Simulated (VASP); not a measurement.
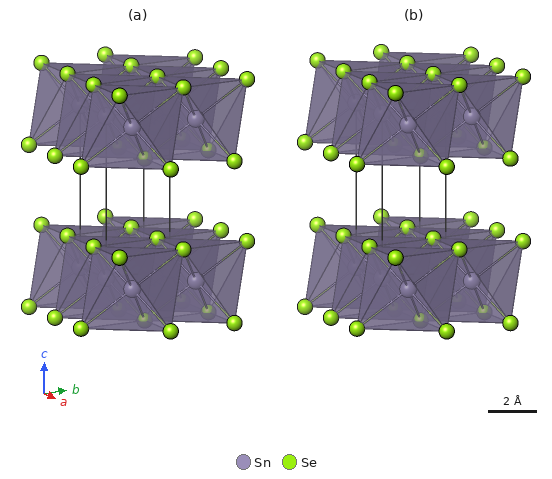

The structure of crystalline SnSe₂ (a generated structure, set up in P-3m1) before (left) and after (right) a relaxation, at one scale.

A polyhedral model of the cell of the calculation, repeated 2 × 1 × 1 with one cell outlined, seen slightly off an axis.

The run lets cell and atoms move.

The calculation used Kohn-Sham DFT of a periodic cell, PBE, VASP PAW PBE potentials, recommended in VASP.

The input:
```
PREC = Accurate
ENCUT = 600
EDIFF = 1E-7
ISMEAR = 0
SIGMA = 0.03
LREAL = F
LASPH = T
NELM = 80
ALGO = Normal
ISIF = 3
LWAVE = F
LCHARG = F
GGA = PE
IBRION = 2
NSW = 90
EDIFFG = -0.005
```

Command:
```bash
cat potpaw_PBE.64/Sn_d/POTCAR potpaw_PBE.64/Se/POTCAR > POTCAR
mpirun -np 1 vasp_std > vasp.out
```

Summarise the run.

Answer. The largest moves relative to the cell, 0.026 Å, are those of Se atoms. Sn stays in place. The volume changes by +1.6 %, with a = b 3.875 → 3.874 Å (0.0 %), c 6.848 → 6.956 Å (+1.6 %). The space group stays P-3m1 (No. 164). Over 16 geometry steps the energy falls by 0.1 meV per atom. Largest force component: 0.0092 eV/Å at the start, 0.0015 eV/Å at the end. The pressure goes from 0.00 to 0.00 GPa.

Limits of the set-up: layers or molecules are held without a dispersion correction, so their spacing is unreliable.

The PBE cell relaxation behind this (3 atoms in its input) needed 11 min of wall time on one MPI rank of Intel Xeon Platinum 8559C (Emerald Rapids). The host was shared with other jobs, which can slow a run.
